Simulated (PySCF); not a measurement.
## Geometry relaxation of C2H9NSi

The run: geometry relaxation of C2H9NSi, SMILES CN(C)[SiH3]. Method and program: PBE0-D3(BJ)/def2-SVP geometry optimisation, gas phase (PySCF 2.14.0).

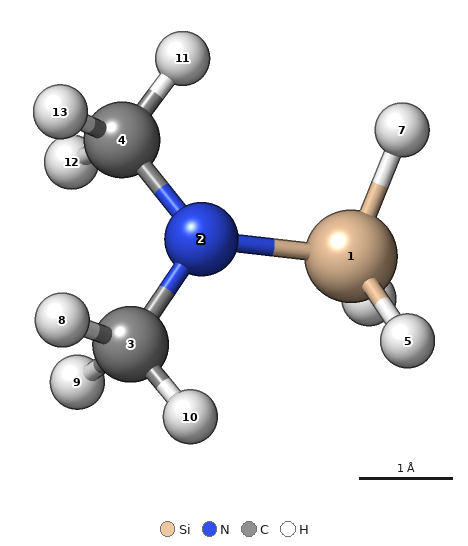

The structure as given in the input (ball-and-stick view, seen at a tilt; atoms are numbered from 1 in the order of the input).

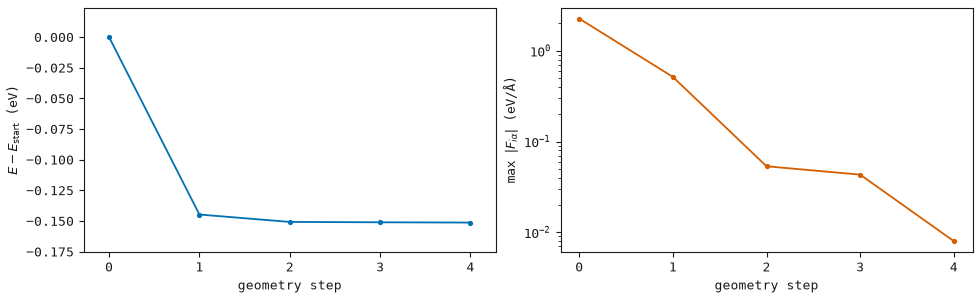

Progress of the relaxation, step by step (steps are counted from 0).

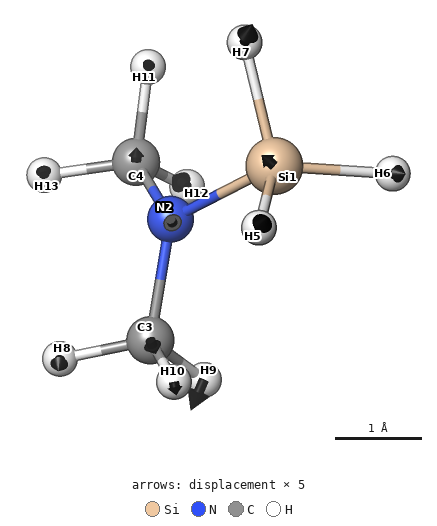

The starting structure with the displacements as black arrows, magnified 5 times (ball-and-stick view, seen at a tilt). The two geometries are laid on each other by the best rigid fit. H9 moves most after the best rigid fit: 0.079 Å. Largest moves by element: H 0.079 Å, N 0.050 Å, C 0.043 Å, Si 0.039 Å. Among the contacts that change: Si1–H6 1.455 → 1.505 Å, Si1–H5 1.458 → 1.495 Å, C4–H12 1.083 → 1.110 Å, C4–H11 1.125 → 1.101 Å. Among the angles that change: H12–C4–H13 111.8° → 107.1°, N2–Si1–H7 103.5° → 107.9°, H5–Si1–H6 110.9° → 107.1°. The energy falls by 0.151 eV in 4 geometry steps. Largest force component: 2.3 eV/Å at the start, 0.008 eV/Å at the end. (Atoms are counted from 1 in the order of the input.)

The input that produced these results follows, with the program's output.

Input file
```
{"job": {"xc": "PBE0", "basis": "def2-SVP", "d3": "d3bj", "grid": 2, "kind": "geom", "shake": 0.01}, "charge": 0, "multiplicity": 1}
Si    -1.132728    -0.884772     0.814095
N     -0.093516     0.035567    -0.198554
C      1.021270    -0.584330    -0.847269
C      0.138563     1.457776    -0.015273
H     -1.394989    -2.116717     0.080527
H     -0.653229    -1.172422     2.156987
H     -2.340452    -0.031269     0.937566
H      1.251892    -0.090734    -1.804765
H      1.950172    -0.501487    -0.210732
H      0.828499    -1.636000    -1.005351
H     -0.799124     1.893375     0.427112
H      0.957938     1.671743     0.659535
H      0.275915     1.941896    -0.986476
```

The first line tells a small driver script what to run in PySCF; the rest is the geometry in Å.

Launch command:
```bash
OMP_NUM_THREADS=1 python <driver script> task.json out
```

What the program printed
```
step   0  E = -425.39120033  max force = 0.043984
step   1  E = -425.39651672  max force = 0.010027
step   2  E = -425.39673778  max force = 0.001038
step   3  E = -425.39674923  max force = 0.000839
step   4  E = -425.39675710  max force = 0.000155
optimisation converged
```

Trajectory as extended XYZ (Å, eV, eV/Å), 5 frames, from step=0 to step=4
```
13
Properties=species:S:1:pos:R:3:forces:R:3 step=0 energy=-11575.48416
Si   -1.1327   -0.8848    0.8141   -0.4571   0.8842  -0.5240
N    -0.0935    0.0356   -0.1986    0.6916   0.7490  -0.3746
C     1.0213   -0.5843   -0.8473    0.8409   0.4191   0.7461
C     0.1386    1.4578   -0.0153   -2.2618  -0.5191   0.2906
H    -1.3950   -2.1167    0.0805   -0.1745  -0.6935  -0.1712
H    -0.6532   -1.1724    2.1570    0.3193  -0.3079   0.8505
H    -2.3405   -0.0313    0.9376   -0.3153  -0.0437   0.1726
H     1.2519   -0.0907   -1.8048   -0.0397  -0.0722  -0.1709
H     1.9502   -0.5015   -0.2107   -0.2834  -0.1477  -0.4355
H     0.8285   -1.6360   -1.0053   -0.0365  -0.6796  -0.2945
H    -0.7991    1.8934    0.4271    0.6840  -0.0431  -0.2158
H     0.9579    1.6717    0.6595    0.7411   0.2531   0.3519
H     0.2759    1.9419   -0.9865    0.2912   0.2014  -0.2253
13
Properties=species:S:1:pos:R:3:forces:R:3 step=1 energy=-11575.62883
Si   -1.1733   -0.8636    0.7783    0.0626  -0.1652   0.0984
N    -0.0479    0.0394   -0.1844   -0.1267  -0.0227   0.0137
C     1.0739   -0.5992   -0.8233   -0.2154  -0.0570  -0.1973
C     0.1057    1.4570    0.0045    0.5156   0.0056  -0.1825
H    -1.4526   -2.1630    0.0915   -0.0048   0.0440  -0.0360
H    -0.6794   -1.2145    2.1569   -0.0271   0.0200   0.0186
H    -2.4300   -0.0717    0.9516    0.0487   0.0328  -0.0557
H     1.2764   -0.1346   -1.8087   -0.0017  -0.0386   0.0501
H     2.0041   -0.5322   -0.2344    0.1752   0.0126   0.1229
H     0.8653   -1.6682   -0.9996    0.0176   0.0810   0.0096
H    -0.7940    1.8962    0.4386   -0.2642   0.1182   0.1277
H     0.9655    1.7129    0.6663   -0.1383  -0.0068  -0.0595
H     0.2908    1.9619   -0.9661   -0.0416  -0.0240   0.0902
13
Properties=species:S:1:pos:R:3:forces:R:3 step=2 energy=-11575.63484
Si   -1.1631   -0.8716    0.7820   -0.0103  -0.0235   0.0534
N    -0.0482    0.0426   -0.1823   -0.0324   0.0023   0.0129
C     1.0678   -0.6038   -0.8229    0.0272   0.0376  -0.0166
C     0.1089    1.4628    0.0029    0.0335   0.0130  -0.0062
H    -1.4451   -2.1606    0.0793    0.0062   0.0143  -0.0127
H    -0.6833   -1.2231    2.1655   -0.0059   0.0052  -0.0072
H    -2.4113   -0.0664    0.9397   -0.0085   0.0117  -0.0039
H     1.2725   -0.1462   -1.8091    0.0075  -0.0024   0.0046
H     2.0047   -0.5398   -0.2308   -0.0016  -0.0090  -0.0152
H     0.8536   -1.6699   -0.9946    0.0042   0.0019   0.0015
H    -0.8002    1.9021    0.4436    0.0266  -0.0169  -0.0168
H     0.9628    1.7248    0.6631   -0.0293  -0.0158   0.0016
H     0.2854    1.9695   -0.9651   -0.0173  -0.0184   0.0046
13
Properties=species:S:1:pos:R:3:forces:R:3 step=3 energy=-11575.63515
Si   -1.1668   -0.8706    0.7889    0.0127  -0.0203  -0.0039
N    -0.0467    0.0350   -0.1788    0.0329   0.0225  -0.0086
C     1.0723   -0.6000   -0.8270   -0.0044  -0.0265   0.0238
C     0.1100    1.4549    0.0034   -0.0432   0.0304   0.0206
H    -1.4529   -2.1572    0.0845    0.0012  -0.0037  -0.0010
H    -0.6947   -1.2199    2.1751   -0.0025   0.0041  -0.0046
H    -2.4101   -0.0552    0.9375   -0.0006   0.0017   0.0003
H     1.2708   -0.1367   -1.8115   -0.0050   0.0087  -0.0006
H     2.0122   -0.5333   -0.2392   -0.0221  -0.0011  -0.0116
H     0.8657   -1.6666   -1.0031    0.0011  -0.0128  -0.0010
H    -0.8003    1.8930    0.4427    0.0256  -0.0014  -0.0136
H     0.9611    1.7184    0.6647    0.0052  -0.0011   0.0083
H     0.2840    1.9586   -0.9658   -0.0008  -0.0004  -0.0081
13
Properties=species:S:1:pos:R:3:forces:R:3 step=4 energy=-11575.63537
Si   -1.1648   -0.8714    0.7878   -0.0013  -0.0005  -0.0019
N    -0.0471    0.0385   -0.1787    0.0053  -0.0036   0.0080
C     1.0697   -0.6019   -0.8252   -0.0036   0.0011  -0.0027
C     0.1102    1.4587    0.0032    0.0020   0.0007  -0.0033
H    -1.4475   -2.1576    0.0810    0.0006  -0.0010   0.0000
H    -0.6913   -1.2217    2.1730   -0.0007   0.0012  -0.0001
H    -2.4102   -0.0592    0.9383   -0.0001  -0.0008   0.0014
H     1.2698   -0.1400   -1.8101    0.0002   0.0017  -0.0016
H     2.0090   -0.5377   -0.2377   -0.0005  -0.0004   0.0002
H     0.8595   -1.6683   -1.0000   -0.0017  -0.0012  -0.0001
H    -0.7990    1.8983    0.4409   -0.0040   0.0012  -0.0005
H     0.9611    1.7214    0.6653    0.0016   0.0012   0.0022
H     0.2853    1.9611   -0.9666    0.0021   0.0005  -0.0015
```

Summary

```csv
quantity,value
outcome,converged
total energy,−425.396757 hartree
dipole moment,0.95 D
point group,Cs
hardware,"1 CPU thread, shared host"
wall time,33 s
peak memory,0.58 GiB
```

Hardware used: one thread of Intel Xeon Platinum 8259CL. The machine was shared with other jobs.
